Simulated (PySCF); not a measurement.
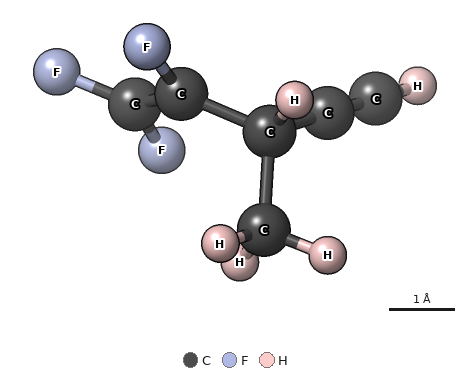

Fig. 1: The structure as given in the input (ball-and-stick view, seen at a tilt). Bond lengths as drawn: C–C 1.20 to 1.54 Å, C–F 1.33 to 1.35 Å and C–H 1.05 to 1.10 Å.

# NMR shielding calculation of C$_{6}$H$_{5}$F$_{3}$

- system: C$_{6}$H$_{5}$F$_{3}$
- method: GIAO WP04/pcSseg-1 NMR shielding, non-relativistic, gas phase (PySCF 2.14.0)

The geometry comes from this level: GFN2-xTB. It belongs to a series of runs on one base structure; here: WP04/pcSseg-1; level_shift 0.1; conv 1e-06. Figures and captions count atoms from 1; the log counts them from 0 in places.

### The program's output
```
final grid: 128920 points
cycle   1  E = -541.4673742197  dE =  1.328e+00  |g| = 1.218e+00  |ddm| = 3.670e+00
cycle   2  E = -541.2384071678  dE =  2.290e-01  |g| = 1.763e+00  |ddm| = 1.873e+00
cycle   3  E = -541.6967501119  dE = -4.583e-01  |g| = 1.655e-01  |ddm| = 1.011e+00
cycle   4  E = -541.7029589275  dE = -6.209e-03  |g| = 5.656e-02  |ddm| = 2.008e-01
cycle   5  E = -541.7034723014  dE = -5.134e-04  |g| = 2.837e-02  |ddm| = 4.995e-02
cycle   6  E = -541.7036512523  dE = -1.790e-04  |g| = 5.329e-03  |ddm| = 1.955e-02
cycle   7  E = -541.7036557185  dE = -4.466e-06  |g| = 2.274e-03  |ddm| = 5.489e-03
cycle   8  E = -541.7036566455  dE = -9.270e-07  |g| = 6.243e-04  |ddm| = 1.547e-03
level shift removed, Fock matrix diagonalised once more
converged SCF energy = -541.7036566455

GIAO shielding tensors (ppm)
atom      isotropic    diamagn.    paramagn.     s11        s22        s33       span
  0 C      103.677     257.307    -153.630     29.348     35.549    246.134    216.786
  1 C       97.157     262.298    -165.140     -7.641      2.061    297.053    304.694
  2 C      142.015     247.196    -105.181    135.086    138.314    152.645     17.559
  3 C      151.230     246.527     -95.297    134.144    147.603    171.943     37.799
  4 C       27.384     254.587    -227.203     -8.448     21.466     69.134     77.582
  5 F      338.022     473.819    -135.798    298.840    352.723    362.502     63.662
  6 C        3.316     251.441    -248.125    -54.600     19.390     45.158     99.758
  7 F      284.714     478.429    -193.714    250.247    297.999    305.898     55.651
  8 F      268.477     471.956    -203.479    245.870    260.833    298.728     52.858
  9 H       30.445      35.270      -4.824     25.422     25.708     40.206     14.784
 10 H       28.601      28.518       0.083     25.531     27.156     33.116      7.585
 11 H       30.378      30.450      -0.072     26.664     30.305     34.166      7.502
 12 H       30.498      28.460       2.038     26.526     28.337     36.631     10.105
 13 H       30.578      29.227       1.350     26.727     28.521     36.485      9.758
```

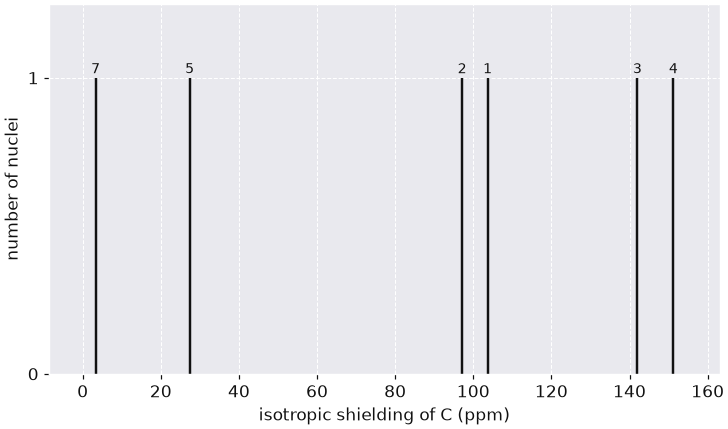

Fig. 2: Isotropic shieldings of the carbon nuclei in this fixed geometry, labelled by atom number; shielding grows to the right, so chemical shift grows to the left. The least shielded is C7 (3.3 ppm), the most shielded C4 (151.2 ppm).

This output came from the following input.

### Input
```
{"job": {"kind": "nmr", "xc": "WP04", "basis": "pcSseg-1", "pop": false, "scf": {"level_shift": 0.1, "conv": 1e-06}}, "charge": 0, "multiplicity": 1}
C      1.716124     1.697089     0.817069
C      1.098092     0.689570     0.635907
C      0.354698    -0.538444     0.398645
C      0.693617    -1.112272    -0.985278
C     -1.124728    -0.287992     0.528826
F     -1.797448    -1.153631     1.312782
C     -1.804537     0.679437    -0.072556
F     -1.247447     1.575250    -0.878315
F     -3.109586     0.890261     0.030304
H      2.258487     2.580033     0.979219
H      0.623246    -1.268718     1.170925
H      0.444385    -0.392291    -1.760802
H      1.757415    -1.328353    -1.041013
H      0.137004    -2.030413    -1.157878
```

The first line tells a small driver script what to run in PySCF; the rest is the geometry in Å.

Launched with:
```bash
OMP_NUM_THREADS=1 python <driver script> task.json out
```

### Results in brief

| quantity | value |
| --- | --- |
| outcome | converged |
| total energy | −541.703657 hartree |
| HOMO | −8.68 eV |
| LUMO | −2.13 eV |
| dipole moment | 2.06 D |
| isotropic shielding, C | 3.3 to 151.2 ppm |
| isotropic shielding, F | 268.5 to 338.0 ppm |
| isotropic shielding, H | 28.6 to 30.6 ppm |
| hardware | 1 CPU thread, shared host |
| wall time | 16 s |
| peak memory | 0.74 GiB |

### Notes

Settings chosen away from the usual ones: WP04/pcSseg-1; level_shift 0.1; conv 1e-06.

Hardware: one thread of Arm Neoverse V2. The machine was shared with other jobs.
